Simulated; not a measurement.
Ir: geometry relaxation (part 1 of 2)

Ir (P6₃/mmc, 2 atoms in the cell), computed with DFT, PBEsol, plane waves, PAW, no spin polarisation.

The structure was built on a prototype by a generator; it need not be a known phase.

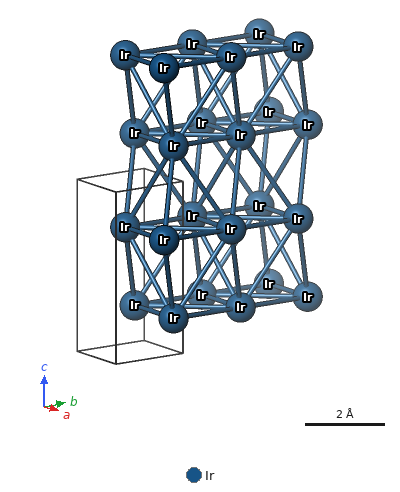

The input geometry (ball-and-stick view of the cell of the calculation, repeated 2 × 3 × 2, seen slightly off an axis). An atom can appear more than once, as a periodic image.

**Results in brief**

```json
{"quantity": "outcome", "value": "converged"}
{"quantity": "space group (tolerance 0.01 Å)", "value": "P6₃/mmc (194)"}
{"quantity": "electrons treated", "value": "34"}
{"quantity": "free energy", "value": "−23597.9208 eV"}
{"quantity": "Fermi energy", "value": "25.858 eV"}
{"quantity": "pressure", "value": "−0.01 GPa"}
{"quantity": "final volume", "value": "28.23 Å³"}
{"quantity": "largest force (length of the vector) at the end", "value": "under 0.001 eV/Å"}
{"quantity": "final cell", "value": "a = 2.718 Å, b = 2.718 Å, c = 4.411 Å, α = 90.00°, β = 90.00°, γ = 120.00°"}
{"quantity": "hardware", "value": "2 threads of Arm Neoverse V2, 24 GiB of memory available, shared host"}
{"quantity": "wall time", "value": "30 s (CPU time 59 s)"}
{"quantity": "peak memory", "value": "0.57 GiB"}
```

**Notes**

Settings chosen away from the usual ones: kpoints.mp_grid.grid = [27, 27, 15]. Spin–orbit coupling is left out, which matters for Ir.

**Input file**
```yaml
crystal:
  lattice:
    - [2.7161828208, 0.0, 0.0]
    - [-1.3580914104, 2.3522833242, 0.0]
    - [0.0, 0.0, 4.4002161698]
  atoms:
    - { symbol: Ir, position: [0.3333333333, 0.6666666667, 0.25] }
    - { symbol: Ir, position: [0.6666666667, 0.3333333333, 0.75] }
kpoints:
  mp_grid: { grid: [27, 27, 15] }
scf:
  occupations: { method: fermi_dirac, width: 0.05 }
hamiltonian:
  xc: pbesol
  pseudopotentials: { kind: paw }
output:
  forces: true
  stress: true
  write_density: true
  write_potential: true
  elf: true
  volumetric_format: npy
relax:
  f_tol: 0.005
  max_steps: 40
  cell: {}
```

Run as:
```bash
dft run input.yaml --threads 2 --pin off --max-ram 4096MiB --backend cpu --events-out ev --progress --plain --runs-dir out
```

**The program's output**
```
Engine: dft, aarch64-unknown-linux-gnu
Pseudopotentials: kind: paw
Pseudopotential: Ir, paw, valence charge 17, recommended cutoff 420 eV (normal), Ir.paw
Functional definition: PBEsol
  exchange = pbesol_x
  correlation = pbesol_c
Crystal: 2 atoms, lattice volume = 28.114 Å³
Basis set: ecut = 420 eV, 549 PW (Γ), exchange–correlation on 40×40×60 points (8 copies of the dense FFT grid, shifted against one another)
Bands: 21, of which v1, the nominal top of the filled ones, is band 17 counted from 1 (16 counted from 0)
Symmetry: 24 space group operations
Space group: P63/mmc (ITA 194), of the structure as read, at distance tolerance 3.0e-5 Å
k-points: 600 of 10935
Non-local potential: Ir, projectors of the file, l = 0: 3, l = 1: 2, l = 2: 2, l = 3: 1
PAW form: soft (Blöchl's): semilocal exchange-correlation on the pseudo side does not see the compensation charge
PAW frozen core: Ir, regenerated for the run's functional, and the local potential with it (the file was generated under x = pbe(κ = 0.804, μ = 0.2195149727645171), c = pbe(β = 0.06672455060314922))
PAW one-centre angular grid: Ir, 590 points (default); XC on 64 Gauss nodes
Initial density: superposition of atomic densities (neutral atoms: chi_scale 0, normalization atom), corrected by the library's trained network
Initial wavefunctions: pseudopotential atomic-orbital guess
Functional: x = pbesol(κ = 0.804, μ = 0.12345679012345678), c = pbesol(β = 0.046)
SCF iter   1: F=—  HF=-23597.921161 eV  |F-HF|=—  |Δ(HF+E_count)|=         —  Δρ=1.07e-2  dr2=1.63e-2  ethr=1.77e-3  ⟨swp⟩=5.0  Hψ=49097  notcnv=0
preconditioner: auto → none  [metal: Δε(μ)=0.001 eV  Ē_g=8.139 eV  σ=0.050 eV  W_gap=0.00  n_scr=8 (ndim 8)  ℏωp=29.7 eV  f_vac=0.000  D(μ)=2.26/eV (n_scr^D=22)  sad-step TF]
SCF iter   2: F=—  HF=-23597.920641 eV  |F-HF|=—  |Δ(HF+E_count)|=   5.20e-4  Δρ=6.09e-3  dr2=5.24e-3  ethr=4.80e-5  ⟨swp⟩=1.5  Hψ=19155  notcnv=0
SCF iter   3: F=—  HF=-23597.920132 eV  |F-HF|=—  |Δ(HF+E_count)|=   5.08e-4  Δρ=3.30e-4  dr2=1.53e-5  ethr=1.54e-5  ⟨swp⟩=2.0  Hψ=17660  notcnv=0
SCF iter   4: F=—  HF=-23597.920157 eV  |F-HF|=—  |Δ(HF+E_count)|=   2.47e-5  Δρ=4.67e-5  dr2=4.78e-7  ethr=4.51e-8  ⟨swp⟩=2.0  Hψ=18087  notcnv=0
iter 5 did not close the SCF: its close was put off for the readings that it lacked (scf_convergence_deferred on its scf_iter line)
SCF iter   5: F=-23597.920157 eV  HF=-23597.920157 eV  |F-HF|=5.78e-10  |Δ(HF+E_count)|=   1.12e-7  Δρ=5.96e-6  dr2=2.75e-9  ethr=1.41e-9  ⟨swp⟩=2.2  Hψ=19584  notcnv=0
SCF iter   6: F=-23597.920157 eV  HF=-23597.920157 eV  |F-HF|=7.28e-12  |Δ(HF+E_count)|=  2.47e-10  Δρ=7.39e-7  dr2=5.92e-11  ethr=8.10e-12  ⟨swp⟩=4.2  Hψ=67207  notcnv=0
SCF 1 converged in 6 iterations: F = -23597.920157 eV  dr2 = 5.92e-11
  greatest PAW one-centre occupation: 1.000 electrons in one spin orbital (limit 2), on the Ir atom at site 1 (counted from 0), in its partial waves of l = 0
relax step   1: F+E_penalty+E_count = -23597.92015697 eV  Δ(F+E_penalty+E_count) = +0.000e0 eV  max|allowed force component| = 1.480e-16 eV/Å  Δτ_max = 0.0000 Å  P = +1.568 GPa  Ω = 28.114 Å³  (6 SCF iters, dr2 threshold 1.00e-7 eV, accepted)
Crystal: 2 atoms, lattice volume = 28.442 Å³
Initial density: handed on by an earlier stage of this run
Initial wavefunctions: those handed on with the density
iter 1 solved again at ethr=1.29e-7 eV; its pass at ethr=3.10e-3 eV (dr2=4.37e-5 eV) is discarded
SCF iter   1: F=—  HF=-23597.918675 eV  |F-HF|=—  |Δ(HF+E_count)|=         —  Δρ=6.26e-4  dr2=5.28e-5  ethr=1.29e-7  ⟨swp⟩=2.6  Hψ=72931  notcnv=0
preconditioner: auto → none  [metal: Δε(μ)=0.004 eV  Ē_g=8.015 eV  σ=0.050 eV  W_gap=0.02  n_scr=8 (ndim 8)  ℏωp=29.5 eV  f_vac=0.000  D(μ)=2.33/eV (n_scr^D=22)]
SCF iter   2: F=—  HF=-23597.918690 eV  |F-HF|=—  |Δ(HF+E_count)|=   1.47e-5  Δρ=2.77e-4  dr2=6.64e-6  ethr=1.29e-7  ⟨swp⟩=2.0  Hψ=17488  notcnv=0
SCF iter   3: F=—  HF=-23597.918691 eV  |F-HF|=—  |Δ(HF+E_count)|=   1.61e-6  Δρ=4.59e-5  dr2=2.56e-7  ethr=1.95e-8  ⟨swp⟩=1.5  Hψ=15573  notcnv=0
iter 4 did not close the SCF: its close was put off for the readings that it lacked (scf_convergence_deferred on its scf_iter line)
SCF iter   4: F=-23597.918691 eV  HF=-23597.918691 eV  |F-HF|=1.39e-9  |Δ(HF+E_count)|=   6.27e-8  Δρ=5.15e-6  dr2=2.20e-9  ethr=7.53e-10  ⟨swp⟩=2.0  Hψ=18169  notcnv=0
iter 5 did not close the SCF: its close was put off for the readings that it lacked (scf_convergence_deferred on its scf_iter line)
SCF iter   5: F=-23597.918691 eV  HF=-23597.918691 eV  |F-HF|=2.55e-11  |Δ(HF+E_count)|=   1.50e-9  Δρ=5.38e-7  dr2=2.30e-11  ethr=6.48e-12  ⟨swp⟩=2.5  Hψ=21947  notcnv=0
SCF iter   6: F=-23597.918691 eV  HF=-23597.918691 eV  |F-HF|=0.00e0  |Δ(HF+E_count)|=  1.09e-11  Δρ=4.78e-8  dr2=3.91e-13  ethr=1.00e-12  ⟨swp⟩=4.0  Hψ=52707  notcnv=0
SCF 2 converged in 6 iterations: F = -23597.918691 eV  dr2 = 3.91e-13
relax step   2: F+E_penalty+E_count = -23597.91869146 eV  Δ(F+E_penalty+E_count) = +1.466e-3 eV  max|allowed force component| = 6.939e-17 eV/Å  Δτ_max = 0.0000 Å  P = -2.847 GPa  Ω = 28.442 Å³  energy of the carried Pulay correction = -1.425e-4 eV  (6 SCF iters, dr2 threshold 2.00e-7 eV, rejected (line search))
Crystal: 2 atoms, lattice volume = 28.231 Å³
iter 1 solved again at ethr=4.93e-8 eV; its pass at ethr=3.10e-3 eV (dr2=1.68e-5 eV) is discarded
SCF iter   1: F=—  HF=-23597.920713 eV  |F-HF|=—  |Δ(HF+E_count)|=         —  Δρ=3.71e-4  dr2=2.02e-5  ethr=4.93e-8  ⟨swp⟩=3.0  Hψ=72596  notcnv=0
preconditioner: auto → none  [metal: Δε(μ)=0.003 eV  Ē_g=8.090 eV  σ=0.050 eV  W_gap=0.01  n_scr=8 (ndim 8)  ℏωp=29.7 eV  f_vac=0.000  D(μ)=2.30/eV (n_scr^D=22)]
SCF iter   2: F=—  HF=-23597.920733 eV  |F-HF|=—  |Δ(HF+E_count)|=   1.97e-5  Δρ=1.62e-4  dr2=2.34e-6  ethr=4.93e-8  ⟨swp⟩=2.0  Hψ=17597  notcnv=0
SCF iter   3: F=—  HF=-23597.920729 eV  |F-HF|=—  |Δ(HF+E_count)|=   3.89e-6  Δρ=2.92e-5  dr2=9.22e-8  ethr=6.88e-9  ⟨swp⟩=1.1  Hψ=12679  notcnv=0
SCF iter   4: F=—  HF=-23597.920729 eV  |F-HF|=—  |Δ(HF+E_count)|=   3.94e-8  Δρ=2.76e-6  dr2=6.06e-10  ethr=2.71e-10  ⟨swp⟩=2.0  Hψ=18020  notcnv=0
iter 5 did not close the SCF: its close was put off for the readings that it lacked (scf_convergence_deferred on its scf_iter line)
SCF iter   5: F=-23597.920729 eV  HF=-23597.920729 eV  |F-HF|=3.64e-12  |Δ(HF+E_count)|=  4.84e-10  Δρ=3.54e-7  dr2=8.93e-12  ethr=1.78e-12  ⟨swp⟩=2.4  Hψ=21139  notcnv=0
SCF iter   6: F=-23597.920729 eV  HF=-23597.920729 eV  |F-HF|=1.46e-11  |Δ(HF+E_count)|=  1.09e-11  Δρ=3.62e-8  dr2=1.90e-13  ethr=1.00e-12  ⟨swp⟩=3.4  Hψ=48991  notcnv=0
SCF 3 converged in 6 iterations: F = -23597.920729 eV  dr2 = 1.90e-13
relax step   3: F+E_penalty+E_count = -23597.92072920 eV  Δ(F+E_penalty+E_count) = -5.722e-4 eV  max|allowed force component| = 1.249e-16 eV/Å  Δτ_max = 0.0000 Å  P = -0.041 GPa  Ω = 28.231 Å³  energy of the carried Pulay correction = -5.107e-5 eV  (6 SCF iters, accepted)
Crystal: 2 atoms, lattice volume = 28.228 Å³
iter 1 solved again at ethr=1.30e-10 eV; its pass at ethr=3.10e-3 eV (dr2=4.43e-8 eV) is discarded
SCF iter   1: F=—  HF=-23597.920712 eV  |F-HF|=—  |Δ(HF+E_count)|=         —  Δρ=1.74e-5  dr2=2.38e-8  ethr=1.30e-10  ⟨swp⟩=3.1  Hψ=67801  notcnv=0
preconditioner: auto → none  [metal: Δε(μ)=0.003 eV  Ē_g=8.091 eV  σ=0.050 eV  W_gap=0.01  n_scr=8 (ndim 8)  ℏωp=29.7 eV  f_vac=0.000  D(μ)=2.30/eV (n_scr^D=22)]
iter 2 did not close the SCF: its close was put off for the readings that it lacked (scf_convergence_deferred on its scf_iter line)
SCF iter   2: F=-23597.920732 eV  HF=-23597.920732 eV  |F-HF|=9.86e-10  |Δ(HF+E_count)|=   1.95e-5  Δρ=7.96e-6  dr2=4.22e-9  ethr=6.99e-11  ⟨swp⟩=1.8  Hψ=15694  notcnv=0
iter 3 did not close the SCF: its close was put off for the readings that it lacked (scf_convergence_deferred on its scf_iter line)
SCF iter   3: F=-23597.920732 eV  HF=-23597.920732 eV  |F-HF|=6.18e-11  |Δ(HF+E_count)|=  7.89e-10  Δρ=7.84e-7  dr2=9.49e-11  ethr=1.24e-11  ⟨swp⟩=1.3  Hψ=14473  notcnv=0
iter 4 did not close the SCF: its close was put off for the readings that it lacked (scf_convergence_deferred on its scf_iter line)
SCF iter   4: F=-23597.920732 eV  HF=-23597.920732 eV  |F-HF|=7.28e-12  |Δ(HF+E_count)|=  1.82e-11  Δρ=1.64e-7  dr2=1.55e-12  ethr=1.00e-12  ⟨swp⟩=2.1  Hψ=18118  notcnv=0
iter 5 did not close the SCF: its close was put off for the readings that it lacked (scf_convergence_deferred on its scf_iter line)
SCF iter   5: F=-23597.920732 eV  HF=-23597.920732 eV  |F-HF|=0.00e0  |Δ(HF+E_count)|=  7.28e-12  Δρ=1.09e-8  dr2=1.07e-14  ethr=1.00e-12  ⟨swp⟩=1.0  Hψ=12600  notcnv=0
SCF iter   6: F=-23597.920732 eV  HF=-23597.920732 eV  |F-HF|=7.28e-12  |Δ(HF+E_count)|=  3.64e-12  Δρ=1.44e-9  dr2=2.38e-16  ethr=1.00e-12  ⟨swp⟩=2.6  Hψ=38603  notcnv=0
SCF 4 converged in 6 iterations: F = -23597.920732 eV  dr2 = 2.38e-16
relax step   4: F+E_penalty+E_count = -23597.92073163 eV  Δ(F+E_penalty+E_count) = -2.425e-6 eV  max|allowed force component| = 1.018e-16 eV/Å  Δτ_max = 0.0000 Å  P = -0.007 GPa  Ω = 28.228 Å³  energy of the carried Pulay correction = -5.003e-5 eV  (6 SCF iters, accepted)
Initial wavefunctions: pseudopotential atomic-orbital guess (no wavefunctions were taken with the density)
iter 1 solved again at ethr=5.83e-9 eV; its pass at ethr=3.10e-3 eV (dr2=1.98e-6 eV) is discarded
SCF iter   1: F=—  HF=-23597.920761 eV  |F-HF|=—  |Δ(HF+E_count)|=         —  Δρ=1.24e-5  dr2=7.54e-9  ethr=5.83e-9  ⟨swp⟩=3.4  Hψ=87693  notcnv=0
SCF iter   2: F=—  HF=-23597.920780 eV  |F-HF|=—  |Δ(HF+E_count)|=   1.95e-5  Δρ=5.83e-6  dr2=1.45e-9  ethr=2.22e-11  ⟨swp⟩=2.3  Hψ=23189  notcnv=0
SCF iter   3: F=—  HF=-23597.920780 eV  |F-HF|=—  |Δ(HF+E_count)|=  6.55e-11  Δρ=8.46e-7  dr2=6.36e-11  ethr=4.25e-12  ⟨swp⟩=2.5  Hψ=19603  notcnv=0
iter 4 did not close the SCF: its close was put off for the readings that it lacked (scf_convergence_deferred on its scf_iter line)
SCF iter   4: F=-23597.920780 eV  HF=-23597.920780 eV  |F-HF|=0.00e0  |Δ(HF+E_count)|=  3.64e-12  Δρ=1.64e-7  dr2=2.17e-12  ethr=1.00e-12  ⟨swp⟩=1.0  Hψ=12615  notcnv=0
iter 5 did not close the SCF: its close was put off for the readings that it lacked (scf_convergence_deferred on its scf_iter line)
SCF iter   5: F=-23597.920780 eV  HF=-23597.920780 eV  |F-HF|=0.00e0  |Δ(HF+E_count)|=  7.28e-12  Δρ=2.37e-8  dr2=1.10e-13  ethr=1.00e-12  ⟨swp⟩=1.0  Hψ=12600  notcnv=0
iter 6 did not close the SCF: its close was put off for the readings that it lacked (scf_convergence_deferred on its scf_iter line)
SCF iter   6: F=-23597.920780 eV  HF=-23597.920780 eV  |F-HF|=7.28e-12  |Δ(HF+E_count)|=  1.09e-11  Δρ=7.57e-9  dr2=1.03e-14  ethr=1.00e-12  ⟨swp⟩=1.0  Hψ=12600  notcnv=0
iter 7 did not close the SCF: its close was put off for the readings that it lacked (scf_convergence_deferred on its scf_iter line)
SCF iter   7: F=-23597.920780 eV  HF=-23597.920780 eV  |F-HF|=0.00e0  |Δ(HF+E_count)|=  7.28e-12  Δρ=1.93e-9  dr2=5.47e-16  ethr=1.00e-12  ⟨swp⟩=1.0  Hψ=12600  notcnv=0
SCF iter   8: F=-23597.920780 eV  HF=-23597.920780 eV  |F-HF|=7.28e-12  |Δ(HF+E_count)|=  7.28e-12  Δρ=2.21e-10  dr2=8.86e-18  ethr=1.00e-12  ⟨swp⟩=1.6  Hψ=28559  notcnv=0
SCF 5 converged in 8 iterations: F = -23597.920780 eV  dr2 = 8.86e-18
relax step   5: F+E_penalty+E_count = -23597.92078047 eV  Δ(F+E_penalty+E_count) = -4.884e-5 eV  max|allowed force component| = 1.110e-16 eV/Å  Δτ_max = 0.0000 Å  P = -0.011 GPa  Ω = 28.228 Å³  stress off target by 2.09e-2 GPa  SCF on the basis re-selected at this cell (its energy is not comparable with the rows above)  (8 SCF iters)
```

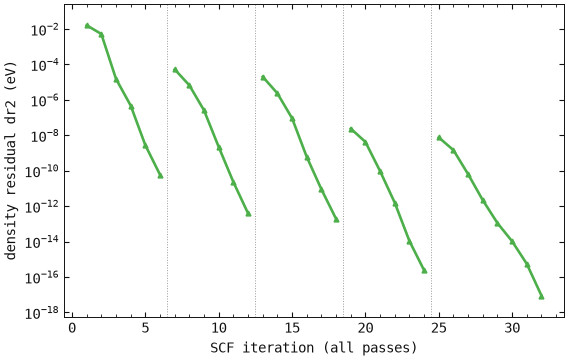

Convergence of the self-consistent field: density residual dr2 against the SCF iteration. The dotted lines part the SCF passes of the relaxation: geometry steps, rejected trials and re-solves on a re-selected basis. The 5 passes take 6 to 8 iterations each, 32 in all.
